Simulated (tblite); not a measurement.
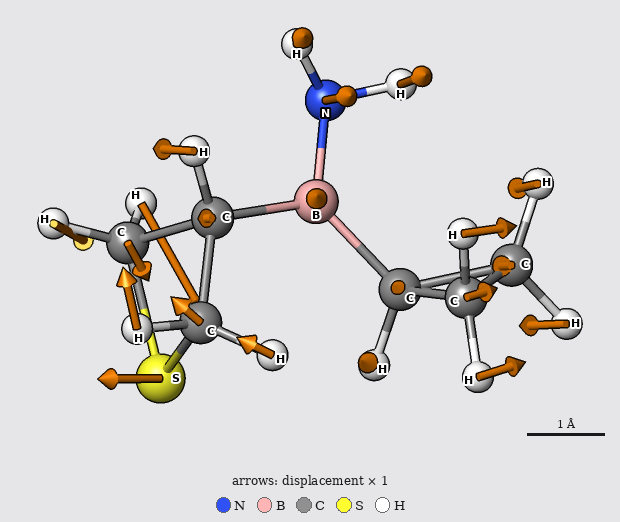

This is a relaxation of C6H12BNS. The starting structure is drawn; orange arrows show the displacements, at their true length. The two geometries are superimposed by the best rigid fit.

The picture is a ball-and-stick view, seen at a tilt.

Method: GFN2-xTB geometry optimisation, gas phase (tblite). 

> What happened in the run?

An H atom moves most after the best rigid fit: 1.69 Å. By element the largest moves are H 1.69 Å, N 1.39 Å, S 1.08 Å, C 0.72 Å, B 0.44 Å. Near-neighbour distances that change, for instance: B–N 1.521 → 1.383 Å, H–N 1.065 → 1.006 Å, C–H 1.124 → 1.080 Å, C–C 1.529 → 1.487 Å. Bond angles that change, for instance: B–N–H 104.8° → 123.8°, B–N–H 110.8° → 123.5°, B–C–C 108.4° → 116.0°. Among other motions, torsion angles change about B–C by about 60°, B–C by about 55°, C–C by about 45°. Over 147 geometry steps the energy falls by 118.8 kJ/mol.

Timing: the GFN2-xTB geometry optimisation behind this (21 atoms in its input) took 1.9 s of wall time on one thread of Arm Neoverse N1, with a peak memory of 0.18 GiB. The host was shared with other jobs.
